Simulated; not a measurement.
# A thicker film of MgO (001) from two thinner ones

In a field along its normal an insulating film takes a dipole p. Written as a length, p/(ε₀AE), it should grow by 1 − 1/ε for each ångström added.

**Method.** Plane waves with PAW datasets (the program's set soft_2), PBEsol; rocksalt films relaxed at a bulk in-plane lattice constant near the measured one, then held in weak fields of both signs with a dipole correction (A is the cell's area, E the outer field).

| run | distance between the outer atoms (Å) | p/(ε₀AE) (Å) |
| --- | --- | --- |
| 3 units | 4.264 | 5.374 |
| 5 units | 8.481 | 8.290 |
| 8 units | 14.806 | ? |

Q: Estimate the withheld value from the rows shown.

Two rows fix a line: slope = (8.290 − 5.374) / (8.481 − 4.264) = 0.6915, intercept 2.4254. That slope means ε = 1/(1 − 0.6915) = 3.24. At 14.806 it gives 0.6915 × 14.806 + 2.4254 = 12.664 Å, beyond the rows fitted. Rounding of the rows alone allows about ±0.003 Å there; two rows can't show whether the line holds.

The run itself gives 12.668 Å: a miss of +0.004 Å, or 0.0 % of the value. The length is met to within 1 %, though ε is more sensitive than the length: the two thickest films give ε = 3.25.

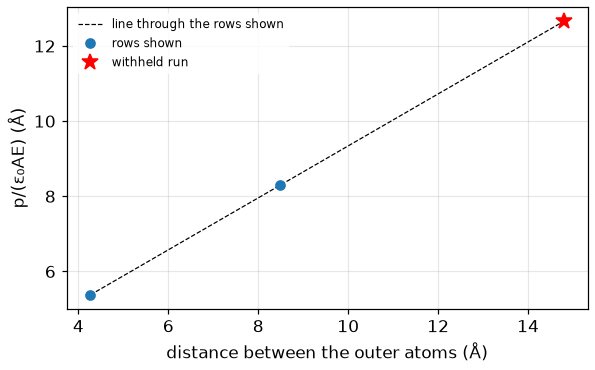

The fit and the withheld run.

**Limits.** This is the electronic response alone. A unit is one step of the cut along the normal (a plane, a pair of planes or a cell), and the layers relax along it, away from their bulk spacing where the functional's lattice constant differs from the one held.

Wall times in the study that this comes from, which may hold more runs than are used here (PBEsol, MgO, k-mesh 10×10×1, cutoff 420 eV), all on 4 threads of Intel Xeon Platinum 8259CL at 2.50GHz (Skylake/Cascade Lake), shared host:

| run | atoms | runs | wall time |
| --- | --- | --- | --- |
| relaxation of atoms | 6 | 3 | 8.9 to 9.9 s each |
| SCF | 6 | 3 | 3.6 to 4.3 s each |
| relaxation of atoms | 10 | 3 | 16 to 17 s each |
| SCF | 10 | 3 | 6.9 to 7.8 s each |
| relaxation of atoms | 16 | 3 | 33 to 35 s each |
| SCF and DOS | 16 | 1 | 15 s |
| SCF | 16 | 2 | 16 s each |
